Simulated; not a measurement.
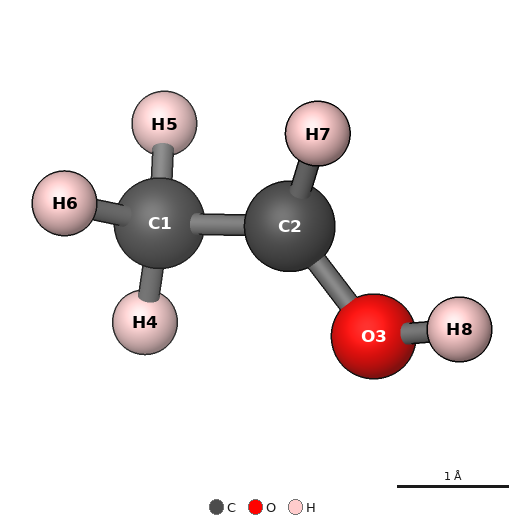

Charge +1, singlet. The geometry was computed by an optimisation with PBE0-D4/def2-TZVP. No frequency run is at hand to confirm it as a minimum.

Give the bond lengths.

```
 bond  length (Å)
C1–C2       1.439
C1–H4       1.088
C1–H5       1.101
C1–H6       1.101
C2–O3       1.259
C2–H7       1.094
O3–H8       0.976
```

Run time: a run of the PBE0-D4/def2-TZVP calculation behind this (8 atoms in its input) took 22 s (wall time) on 2 threads of Arm Neoverse N1. The host was shared with other jobs. The program was a development build.
